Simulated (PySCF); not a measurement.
System: C$_{4}$H$_{7}$NSi (SMILES N[SiH]1C=CC=C1).

```json
{"atom": "N", "x (Å)": "2.2351", "y (Å)": "-0.6088", "z (Å)": "-0.4935"}
{"atom": "Si", "x (Å)": "0.8246", "y (Å)": "-0.3167", "z (Å)": "0.3466"}
{"atom": "C", "x (Å)": "-0.7570", "y (Å)": "-1.2369", "z (Å)": "0.1781"}
{"atom": "C", "x (Å)": "-1.6750", "y (Å)": "-0.2773", "z (Å)": "-0.0613"}
{"atom": "C", "x (Å)": "-1.4019", "y (Å)": "1.1370", "z (Å)": "0.0846"}
{"atom": "C", "x (Å)": "-0.1172", "y (Å)": "1.3588", "z (Å)": "0.2779"}
{"atom": "H", "x (Å)": "2.5089", "y (Å)": "0.0196", "z (Å)": "-1.6055"}
{"atom": "H", "x (Å)": "3.1489", "y (Å)": "-0.4253", "z (Å)": "0.1800"}
{"atom": "H", "x (Å)": "1.1704", "y (Å)": "-0.7215", "z (Å)": "1.8656"}
{"atom": "H", "x (Å)": "-0.9661", "y (Å)": "-2.3290", "z (Å)": "-0.1435"}
{"atom": "H", "x (Å)": "-2.7112", "y (Å)": "-0.4898", "z (Å)": "-0.3688"}
{"atom": "H", "x (Å)": "-2.1327", "y (Å)": "1.8876", "z (Å)": "-0.0452"}
{"atom": "H", "x (Å)": "0.2259", "y (Å)": "2.3130", "z (Å)": "0.3235"}
```

Geometry: GFN2-xTB, normal-mode sample at 600 K.

The calculation used PySCF, PBE0/pcSseg-1, SCF density, gas phase, non-relativistic.

What will maps of the electron density and electron localisation function show?

C–C (1.32 Å): the density is about 2.4 e/Å³ at the midpoint; the ELF peaks at about 0.95 between the atoms; a short, multiple covalent bond.
C–Si (1.84 Å): ρ at the midpoint is about 1 e/Å³; the ELF peaks at about 0.95 between the atoms, as expected for localised, covalent bonding.
C–H (1.02 Å): ρ is about 2.3 e/Å³ halfway; the ELF climbs to about 1 towards the hydrogen, as it does in any bond to H: an ordinary covalent bond to hydrogen.
C–C (1.45 Å): ρ is about 1.9 e/Å³ halfway; the ELF peaks at about 0.95 between the atoms; localised, covalent bonding.

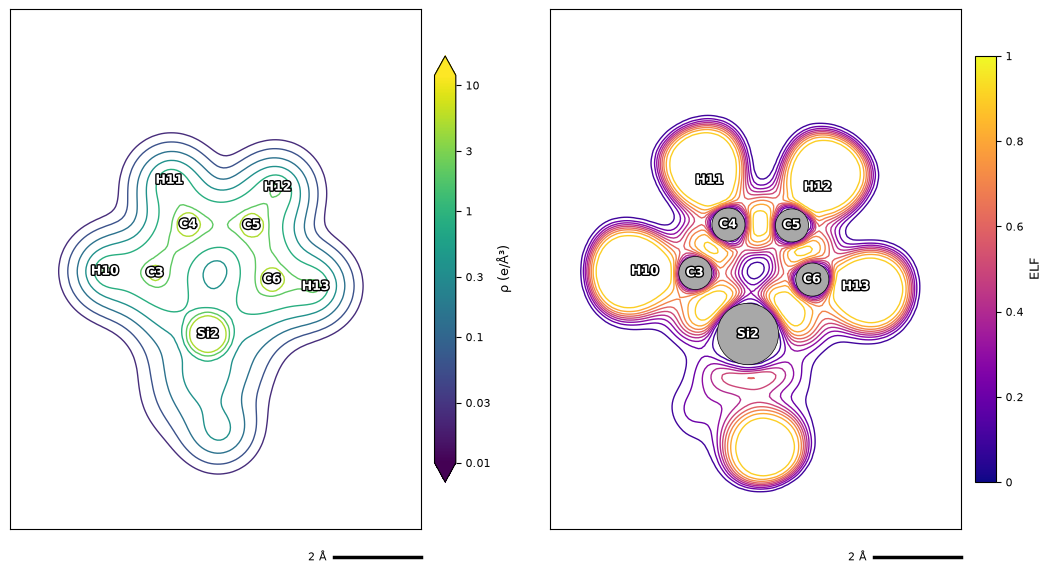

Computed electron density and electron localisation function on the plane of atoms C4, C5 and C6, in this order. Grey discs cover the atomic cores in the ELF map. 

The PBE0/pcSseg-1 NMR shielding run behind this (13 atoms in its input) took 19 s (wall time) on one thread of Arm Neoverse V1, with a peak memory of 0.7 GiB. The host was shared with other jobs.
